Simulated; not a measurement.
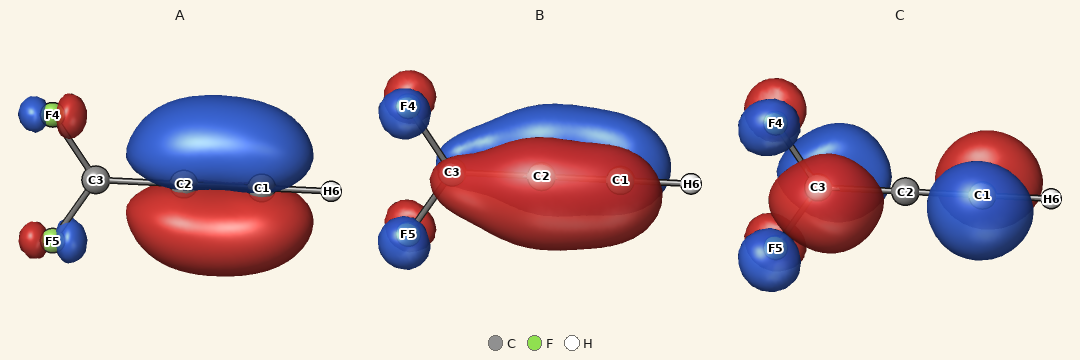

C3HF2 (SMILES [CH+]=C=C(F)F) (charge +1). Three frontier orbitals at ±0.15 Å⁻³ᐟ² (red and blue are the two phases), in no order.

Geometry: PBE0-D3(BJ)/pcseg-1.

These are results of isolated molecule in a Gaussian basis; Kohn-Sham density functional theory, functional PBE0, not measurements.

Input file:

```
crystal:
  periodic: [false, false, false]
  atoms:
    - {symbol: C, position_ang: [-0.167577, -1.500219, 0.930118]}
    - {symbol: C, position_ang: [0.860842, -1.182705, 0.370153]}
    - {symbol: C, position_ang: [2.023649, -0.823832, -0.262959]}
    - {symbol: F, position_ang: [2.515303, 0.326446, -0.164625]}
    - {symbol: F, position_ang: [2.671765, -1.622363, -0.981867]}
    - {symbol: H, position_ang: [-1.085557, -1.783629, 1.429956]}
basis:
  gaussian:
    orbitals: def2-TZVPD
output: {forces: true, orbitals: {seedname: orbitals}}
hamiltonian:
  xc: pbe0
total_charge: 1
```

Launched as:

```sh
dft run input.yaml --threads 2 --pin off --max-ram 4350MiB --events-out events.jsonl --progress --plain --runs-dir runs
```

> Order the three orbitals by energy and name them.

B is the HOMO−1 (−16.45 eV). Its weight (Hirshfeld) is mainly on C2 (about 45 %), C1 (about 35 %) and C3 (about 10 %); it changes sign across the molecular plane (π type); π-bonding across C1–C2. A is the HOMO (−16.01 eV). It lies mainly on C2 (about 45 %) and C1 (about 45 %); it is symmetric in the molecular plane (an in-plane orbital: σ, lone-pair or in-plane π type). C is the LUMO (−10.37 eV). It lies mainly on C3 (about 35 %), C1 (about 30 %), C2 (about 10 %), F4 (about 10 %) and F5 (about 10 %); it changes sign across the molecular plane (π type); π-bonding across C2–C3; π-antibonding (a node) across C1–C2, C3–F4 and C3–F5.

> What is the HOMO–LUMO gap?

5.64 eV between the orbital energies.

Timing: the run behind this (6 atoms in its input) needed 3.6 s of wall time on 2 threads of Arm Neoverse V1. The host was shared with other jobs. The program was a development build.
